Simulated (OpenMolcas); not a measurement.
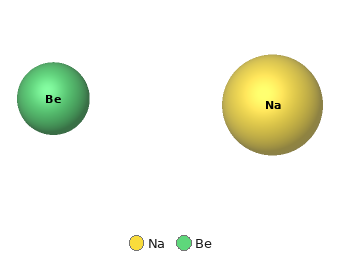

The molecule at the reference distance of 2.897 Å.

## Relativistic diatomic calculation for NaBe (part 1 of 2)

NaBe. Computed at this level: SA-CASSCF(3,8)/XMS-CASPT2 + RASSI spin-orbit (X2C scalar, AMFI), ANO-RCC-VTZP (OpenMolcas).

## The input
```
&GATEWAY
Coord
2
angstrom
Na 0.0 0.0 0.0
Be 0.0 0.0 2.8970
Basis=ANO-RCC-VTZP
Group=XY
RX2C
AMFI
ANGMom
0.0 0.0 0.0
RICD
&SEWARD
&GUESSORB
&RASSCF
FileOrb=$CurrDir/o21.orb
Symmetry=1
Spin=2
nActEl=3 0 0
Inactive=4 2
RAS2=4 4
CIRoot=4 4 1
Linear
Iterations=120 100
OrbListing=Nothing
PRWF=0.15
>>COPY $Project.RasOrb $CurrDir/o21.orb
>>COPY $Project.rasscf.h5 $CurrDir/r21.h5
&CASPT2
XMultistate=all
Imaginary=0.2
IPEA=0.25
MaxIter=40
>>COPY $Project.JobMix JOB001
&RASSCF
CIOnly
FileOrb=$CurrDir/ref.orb
Symmetry=2
Spin=2
nActEl=3 0 0
Inactive=4 2
RAS2=4 4
CIRoot=8 8 1
Linear
Iterations=120 100
OrbListing=Nothing
PRWF=0.15
>>COPY $Project.RasOrb $CurrDir/o22.orb
>>COPY $Project.rasscf.h5 $CurrDir/r22.h5
&CASPT2
XMultistate=all
Imaginary=0.2
IPEA=0.25
MaxIter=40
>>COPY $Project.JobMix JOB002
&RASSCF
CIOnly
FileOrb=$CurrDir/ref.orb
Symmetry=2
Spin=4
nActEl=3 0 0
Inactive=4 2
RAS2=4 4
CIRoot=4 4 1
Linear
Iterations=120 100
OrbListing=Nothing
PRWF=0.15
>>COPY $Project.RasOrb $CurrDir/o42.orb
>>COPY $Project.rasscf.h5 $CurrDir/r42.h5
&CASPT2
XMultistate=all
Imaginary=0.2
IPEA=0.25
MaxIter=40
>>COPY $Project.JobMix JOB003
&RASSCF
CIOnly
FileOrb=$CurrDir/ref.orb
Symmetry=1
Spin=4
nActEl=3 0 0
Inactive=4 2
RAS2=4 4
CIRoot=2 2 1
Linear
Iterations=120 100
OrbListing=Nothing
PRWF=0.15
>>COPY $Project.RasOrb $CurrDir/o41.orb
>>COPY $Project.rasscf.h5 $CurrDir/r41.h5
&CASPT2
XMultistate=all
Imaginary=0.2
IPEA=0.25
MaxIter=40
>>COPY $Project.JobMix JOB004
&RASSI
Nr of JobIphs=4 4 8 4 2
1 2 3 4
1 2 3 4 5 6 7 8
1 2 3 4
1 2
SpinOrbit
EJob
Omega
MEES
MESO
Properties=4
'AngMom' 3 'Mltpl  1' 1 'Mltpl  1' 2 'Mltpl  1' 3
Thrs=1.0d-4
>>COPY $Project.rassi.h5 $CurrDir/so.h5
```

The first orbital files come from an earlier step.

Launched with:
```bash
pymolcas m.inp (one call a module block, same work directory)
```

## Output (extracts)
```
++    Wave function specifications:
      Number of closed shell electrons          12
      Number of electrons in active shells       3
      Number of inactive orbitals                6
      Number of active orbitals                  8
      Number of secondary orbitals              50
      Spin quantum number                      0.5
      State symmetry                             1
++    Orbital specifications:
      Symmetry species                           1   2
                                                 a   b
      Frozen orbitals                            0   0
      Inactive orbitals                          4   2
      Active orbitals                            4   4
      RAS2 orbitals                              4   4
      Secondary orbitals                        26  24
      Number of basis functions                 34  30
      printout of CI-coefficients larger than  0.15 for root  1
      energy=    -176.680748
      conf/sym  1111 2222     Coeff  Weight
             8  0u20 0000  -0.29186 0.08518
            14  002u 0000  -0.88763 0.78789
      printout of CI-coefficients larger than  0.15 for root  2
      energy=    -176.624501
      conf/sym  1111 2222     Coeff  Weight
             8  0u20 0000   0.83168 0.69169
            14  002u 0000  -0.23163 0.05365
            20  00u2 0000   0.35251 0.12426
      printout of CI-coefficients larger than  0.15 for root  3
      energy=    -176.570940
      conf/sym  1111 2222     Coeff  Weight
             5  02u0 0000  -0.28859 0.08329
             7  u020 0000   0.67692 0.45823
             8  0u20 0000   0.20873 0.04357
            13  0udu 0000   0.27911 0.07791
            20  00u2 0000  -0.50834 0.25841
      printout of CI-coefficients larger than  0.15 for root  4
      energy=    -176.554956
      conf/sym  1111 2222     Coeff  Weight
             5  02u0 0000   0.25639 0.06573
             7  u020 0000   0.63765 0.40659
             8  0u20 0000  -0.24120 0.05818
            13  0udu 0000  -0.28090 0.07890
            14  002u 0000   0.23463 0.05505
            20  00u2 0000   0.50637 0.25641
      Natural orbitals and occupation numbers for root  1
      sym 1:   0.004892   0.060323   1.821366   0.989423
      sym 2:   0.057967   0.057967   0.004031   0.004031
      Natural orbitals and occupation numbers for root  2
      sym 1:   0.022960   0.894092   1.738704   0.241315
      sym 2:   0.045954   0.045954   0.005510   0.005510
      Natural orbitals and occupation numbers for root  3
      sym 1:   0.566257   0.238592   1.455010   0.645136
      sym 2:   0.045171   0.045171   0.002331   0.002331
      Natural orbitals and occupation numbers for root  4
      sym 1:   0.353452   0.206582   1.531085   0.820582
      sym 2:   0.040128   0.040128   0.004021   0.004021
      RASSCF energy for state  4                   -176.55495643
::    RASSCF root number  1 Total energy:   -176.68074777
::    RASSCF root number  2 Total energy:   -176.62450078
::    RASSCF root number  3 Total energy:   -176.57093985
::    RASSCF root number  4 Total energy:   -176.55495643
      Von Neumann Entropy (Root   1) =  1.13102
++    Wave function specifications:
      Number of closed shell electrons           6
      Number of electrons in active shells       3
      Number of inactive orbitals                3
      Number of active orbitals                  8
      Number of secondary orbitals              50
      Spin quantum number                      0.5
      State symmetry                             1
      Number of CSFs                            84
      Number of CASSCF root(s) available         4
      CASPT2 state passed to geometry opt.       4
      A file JOBMIX will be created
      This is a MULTI-STATE CASSCF reference
      Number of CI roots used                    4
      These are:                                 1   2   3   4
      Off-diagonal elements of Heff are computed
  FINAL CASPT2 RESULT:
      Reference energy:        -176.6807477706
      E2 (Non-variational):      -0.1621626702
      Shift correction:          -0.0007532638
      E2 (Variational):          -0.1629159341
      Total energy:            -176.8436637046
      Reference weight:           0.97357
  FINAL CASPT2 RESULT:
      Reference energy:        -176.6245007849
      E2 (Non-variational):      -0.1637000366
      Shift correction:          -0.0016798054
      E2 (Variational):          -0.1653798421
      Total energy:            -176.7898806269
      Reference weight:           0.96854
  FINAL CASPT2 RESULT:
      Reference energy:        -176.5709398494
      E2 (Non-variational):      -0.1620252021
      Shift correction:          -0.0014400933
      E2 (Variational):          -0.1634652953
      Total energy:            -176.7344051447
      Reference weight:           0.97097
  FINAL CASPT2 RESULT:
      Reference energy:        -176.5549564256
      E2 (Non-variational):      -0.1598067442
      Shift correction:          -0.0010625471
      E2 (Variational):          -0.1608692913
      Total energy:            -176.7158257170
      Reference weight:           0.97217
       Total XMS-CASPT2 energies:
::    XMS-CASPT2 Root  1     Total energy:   -176.84296978
::    XMS-CASPT2 Root  2     Total energy:   -176.79015905
::    XMS-CASPT2 Root  3     Total energy:   -176.73186641
::    XMS-CASPT2 Root  4     Total energy:   -176.71877995
++    Wave function specifications:
      Number of closed shell electrons          12
      Number of electrons in active shells       3
      Number of inactive orbitals                6
      Number of active orbitals                  8
      Number of secondary orbitals              50
      Spin quantum number                      0.5
      State symmetry                             2
      printout of CI-coefficients larger than  0.15 for root  1
      energy=    -176.601544
      conf/sym  1111 2222     Coeff  Weight
            14  u0d0 0u00   0.17633 0.03109
            18  0ud0 0u00  -0.24758 0.06130
            22  0020 0u00  -0.83898 0.70389
            34  00ud 0u00   0.30513 0.09310
            62  00uu 0d00   0.16676 0.02781
      printout of CI-coefficients larger than  0.15 for root  2
      energy=    -176.601544
      conf/sym  1111 2222     Coeff  Weight
            13  u0d0 u000   0.17633 0.03109
            17  0ud0 u000  -0.24758 0.06130
            21  0020 u000  -0.83898 0.70389
            33  00ud u000   0.30513 0.09310
            61  00uu d000   0.16676 0.02781
      printout of CI-coefficients larger than  0.15 for root  3
      energy=    -176.534358
      conf/sym  1111 2222     Coeff  Weight
            18  0ud0 0u00   0.46706 0.21814
            22  0020 0u00  -0.40261 0.16209
            34  00ud 0u00  -0.55620 0.30936
            50  0uu0 0d00  -0.25320 0.06411
            62  00uu 0d00  -0.42463 0.18031
      printout of CI-coefficients larger than  0.15 for root  4
      energy=    -176.534358
      conf/sym  1111 2222     Coeff  Weight
            17  0ud0 u000   0.46706 0.21814
            21  0020 u000  -0.40261 0.16209
            33  00ud u000  -0.55620 0.30936
            49  0uu0 d000  -0.25320 0.06411
            61  00uu d000  -0.42463 0.18031
      printout of CI-coefficients larger than  0.15 for root  5
      energy=    -176.467391
      conf/sym  1111 2222     Coeff  Weight
            14  u0d0 0u00   0.26295 0.06914
            18  0ud0 0u00   0.50278 0.25278
            24  0020 000u   0.37469 0.14039
            38  0002 0u00  -0.15064 0.02269
            46  u0u0 0d00  -0.18347 0.03366
            50  0uu0 0d00  -0.37153 0.13804
            62  00uu 0d00   0.51006 0.26016
      printout of CI-coefficients larger than  0.15 for root  6
      energy=    -176.467391
      conf/sym  1111 2222     Coeff  Weight
            13  u0d0 u000   0.26295 0.06914
            17  0ud0 u000   0.50278 0.25278
            23  0020 00u0   0.37469 0.14039
            37  0002 u000  -0.15064 0.02269
            45  u0u0 d000  -0.18347 0.03366
            49  0uu0 d000  -0.37153 0.13804
            61  00uu d000   0.51006 0.26016
      printout of CI-coefficients larger than  0.15 for root  7
      energy=    -176.425683
      conf/sym  1111 2222     Coeff  Weight
            14  u0d0 0u00  -0.24822 0.06162
            34  00ud 0u00  -0.49734 0.24734
            38  0002 0u00   0.40001 0.16001
            50  0uu0 0d00   0.28148 0.07923
            62  00uu 0d00   0.56890 0.32365
      printout of CI-coefficients larger than  0.15 for root  8
      energy=    -176.425683
      conf/sym  1111 2222     Coeff  Weight
            13  u0d0 u000   0.24822 0.06162
            33  00ud u000   0.49734 0.24734
            37  0002 u000  -0.40001 0.16001
            49  0uu0 d000  -0.28148 0.07923
            61  00uu d000  -0.56890 0.32365
      Natural orbitals and occupation numbers for root  1
      sym 1:   0.000534   0.038585   1.813051   0.118861
      sym 2:   0.027053   0.987284   0.000432   0.014198
      Natural orbitals and occupation numbers for root  2
      sym 1:   0.000534   0.038585   1.813051   0.118861
      sym 2:   0.987284   0.027053   0.014198   0.000432
      Natural orbitals and occupation numbers for root  3
      sym 1:   0.003450   0.035596   1.407673   0.536335
      sym 2:   0.016320   0.980571   0.000204   0.019849
      Natural orbitals and occupation numbers for root  4
      sym 1:   0.003450   0.035596   1.407673   0.536335
      sym 2:   0.980571   0.016320   0.019849   0.000204
      Natural orbitals and occupation numbers for root  5
      sym 1:   0.014963   0.761295   1.103549   0.100540
      sym 2:   0.010548   0.846689   0.004758   0.157658
      Natural orbitals and occupation numbers for root  6
      sym 1:   0.014963   0.761295   1.103549   0.100540
      sym 2:   0.846689   0.010548   0.157658   0.004758
      Natural orbitals and occupation numbers for root  7
      sym 1:   0.052580   0.101382   0.606760   1.223473
      sym 2:   0.004744   0.987372   0.004066   0.019622
      Natural orbitals and occupation numbers for root  8
      sym 1:   0.052580   0.101382   0.606760   1.223473
      sym 2:   0.987372   0.004744   0.019622   0.004066
      RASSCF energy for state  8                   -176.42568255
::    RASSCF root number  1 Total energy:   -176.60154386
::    RASSCF root number  2 Total energy:   -176.60154386
::    RASSCF root number  3 Total energy:   -176.53435814
::    RASSCF root number  4 Total energy:   -176.53435814
::    RASSCF root number  5 Total energy:   -176.46739139
::    RASSCF root number  6 Total energy:   -176.46739139
::    RASSCF root number  7 Total energy:   -176.42568255
::    RASSCF root number  8 Total energy:   -176.42568255
      Von Neumann Entropy (Root   1) =  1.12348
++    Wave function specifications:
      Number of closed shell electrons           6
      Number of electrons in active shells       3
      Number of inactive orbitals                3
      Number of active orbitals                  8
      Number of secondary orbitals              50
      Spin quantum number                      0.5
      State symmetry                             2
      Number of CSFs                            84
      Number of CASSCF root(s) available         8
      CASPT2 state passed to geometry opt.       8
      A file JOBMIX will be created
      This is a MULTI-STATE CASSCF reference
      Number of CI roots used                    8
      These are:                                 1   2   3   4   5   6   7   8
      Off-diagonal elements of Heff are computed
  FINAL CASPT2 RESULT:
      Reference energy:        -176.6015438055
      E2 (Non-variational):      -0.1840243838
      Shift correction:          -0.0080093383
      E2 (Variational):          -0.1920337221
      Total energy:            -176.7935775275
      Reference weight:           0.93438
  FINAL CASPT2 RESULT:
      Reference energy:        -176.6015438028
      E2 (Non-variational):      -0.1840243871
      Shift correction:          -0.0080093290
      E2 (Variational):          -0.1920337161
      Total energy:            -176.7935775189
      Reference weight:           0.93438
  FINAL CASPT2 RESULT:
      Reference energy:        -176.5343580823
      E2 (Non-variational):      -0.1676164149
      Shift correction:          -0.0033710009
      E2 (Variational):          -0.1709874159
      Total energy:            -176.7053454981
      Reference weight:           0.95953
  FINAL CASPT2 RESULT:
      Reference energy:        -176.5343580804
      E2 (Non-variational):      -0.1676164174
      Shift correction:          -0.0033710019
      E2 (Variational):          -0.1709874193
      Total energy:            -176.7053454996
      Reference weight:           0.95953
  FINAL CASPT2 RESULT:
      Reference energy:        -176.4673913321
      E2 (Non-variational):      -0.1826542943
      Shift correction:          -0.0085268771
      E2 (Variational):          -0.1911811713
      Total energy:            -176.6585725034
      Reference weight:           0.92750
  FINAL CASPT2 RESULT:
      Reference energy:        -176.4673913268
      E2 (Non-variational):      -0.1826542859
      Shift correction:          -0.0085268724
      E2 (Variational):          -0.1911811583
      Total energy:            -176.6585724851
      Reference weight:           0.92750
  FINAL CASPT2 RESULT:
      Reference energy:        -176.4256824883
      E2 (Non-variational):      -0.1900833584
      Shift correction:          -0.0074648552
      E2 (Variational):          -0.1975482136
      Total energy:            -176.6232307020
      Reference weight:           0.92842
  FINAL CASPT2 RESULT:
      Reference energy:        -176.4256824880
      E2 (Non-variational):      -0.1900833504
      Shift correction:          -0.0074648496
      E2 (Variational):          -0.1975482001
      Total energy:            -176.6232306881
      Reference weight:           0.92842
       Total XMS-CASPT2 energies:
::    XMS-CASPT2 Root  1     Total energy:   -176.79168500
::    XMS-CASPT2 Root  2     Total energy:   -176.79168499
::    XMS-CASPT2 Root  3     Total energy:   -176.70971741
::    XMS-CASPT2 Root  4     Total energy:   -176.70971741
::    XMS-CASPT2 Root  5     Total energy:   -176.65962918
::    XMS-CASPT2 Root  6     Total energy:   -176.65962916
::    XMS-CASPT2 Root  7     Total energy:   -176.61969465
::    XMS-CASPT2 Root  8     Total energy:   -176.61969463
++    Wave function specifications:
      Number of closed shell electrons          12
      Number of electrons in active shells       3
      Number of inactive orbitals                6
      Number of active orbitals                  8
      Number of secondary orbitals              50
      Spin quantum number                      1.5
      State symmetry                             2
      printout of CI-coefficients larger than  0.15 for root  1
      energy=    -176.568849
      conf/sym  1111 2222     Coeff  Weight
            10  0uu0 0u00  -0.25207 0.06354
            22  00uu 0u00  -0.95228 0.90684
      printout of CI-coefficients larger than  0.15 for root  2
      energy=    -176.568849
      conf/sym  1111 2222     Coeff  Weight
             9  0uu0 u000   0.25207 0.06354
            21  00uu u000   0.95228 0.90684
      printout of CI-coefficients larger than  0.15 for root  3
      energy=    -176.507563
      conf/sym  1111 2222     Coeff  Weight
            10  0uu0 0u00   0.95774 0.91727
            22  00uu 0u00  -0.24729 0.06115
      printout of CI-coefficients larger than  0.15 for root  4
      energy=    -176.507563
      conf/sym  1111 2222     Coeff  Weight
             9  0uu0 u000   0.95774 0.91727
            21  00uu u000  -0.24729 0.06115
      Natural orbitals and occupation numbers for root  1
      sym 1:   0.001712   0.006139   0.996997   0.992570
      sym 2:   0.001291   0.995565   0.001291   0.004435
      Natural orbitals and occupationSPIN-FREE ENERGIES:
  (Shifted by EMIN (a.u.) =       -176.8429697816)
 SF State       Relative EMIN(au)   Rel lowest level(eV)    D:o, cm**(-1)      Abs_M
     1             0.0000000000        0.0000000000              0.0000         0.0
     5             0.0512847833        1.3955300469          11255.7089         1.0
     6             0.0512847910        1.3955302565          11255.7106         1.0
     2             0.0528107275        1.4370531042          11590.6150         0.0
    13             0.0997042454        2.7130907330          21882.5525         1.0
    14             0.0997042529        2.7130909370          21882.5542         1.0
     3             0.1111033714        3.0232767519          24384.3715         0.0
    17             0.1169970727        3.1836525360          25677.8894         0.0
     4             0.1241898344        3.3793775503          27256.5181         0.0
    18             0.1310212019        3.5652685302          28755.8300         0.0
     7             0.1332523730        3.6259817912          29245.5155         1.0
     8             0.1332523739        3.6259818156          29245.5156         1.0
    15             0.1542360858        4.1969777049          33850.9081         1.0
    16             0.1542360919        4.1969778690          33850.9094         1.0
     9             0.1833406054        4.9889520282          40238.6118         1.0
    10             0.1833406227        4.9889524990          40238.6156         1.0
    11             0.2232751327        6.0756258760          49003.2274         1.0
    12             0.2232751480        6.0756262903          49003.2308         1.0
```

(Continued in part 2.) Outcome of the run: converged.

Cost: the OpenMolcas run behind this (2 atoms in its input) needed 27 s of wall time on one thread of Arm Neoverse V2. The host was shared with other jobs.
